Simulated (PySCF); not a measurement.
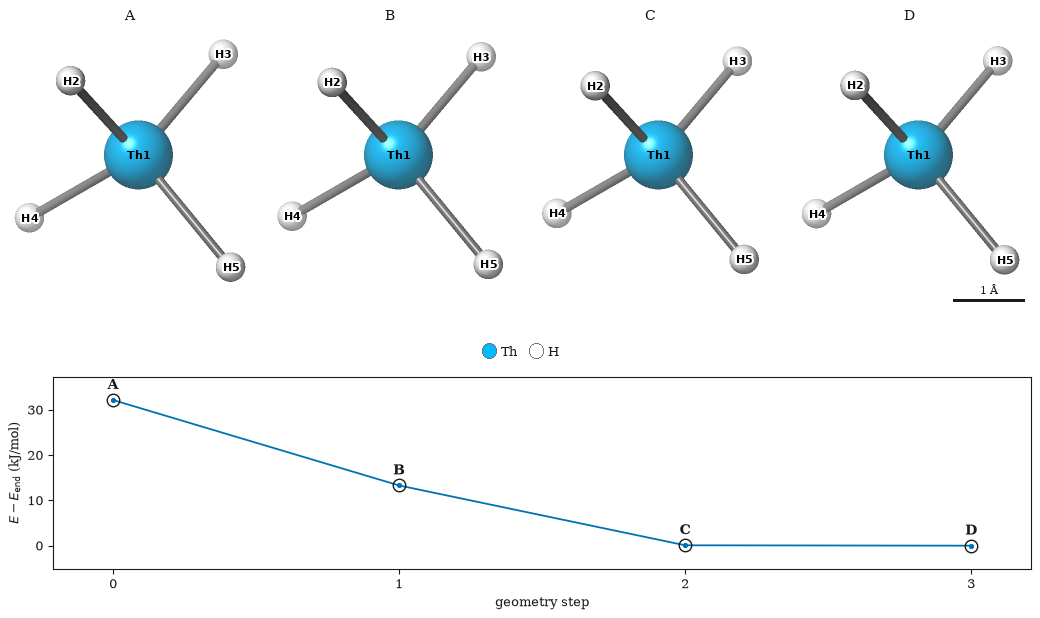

Frames of a relaxation of ThH$_{4}$, marked on the history of the run. A ball-and-stick model, seen at a tilt.

Method: RKS PBE0, Th Stuttgart RSC 1997 with ECP60, H def2-SVP; non-relativistic Hamiltonian with scalar-relativistic core potentials; density fitting in PySCF 2.14.0. Settings: symmetry kept (Td).

> What happens along the run?

The largest moves after the best rigid fit, 0.14 Å, are those of H2, H3, H4 and H5. Th stays in place. Some distances before and after: Th1–H2 2.206 → 2.062 Å. The energy falls by 32.2 kJ/mol in 3 geometry steps. The largest force component goes from 0.62 to 0.005 eV/Å. Cost: 11 s on 2 threads of Intel(R) Xeon(R) 6975P-C (Granite Rapids), on a shared host, peak memory 0.8 GiB. From step 0 to 1: H atoms move most (0.05 Å), energy −18.9 kJ/mol. From step 1 to 2: H atoms move most (0.10 Å), energy −13.2 kJ/mol. From step 2 to 3: energy −0.08 kJ/mol.
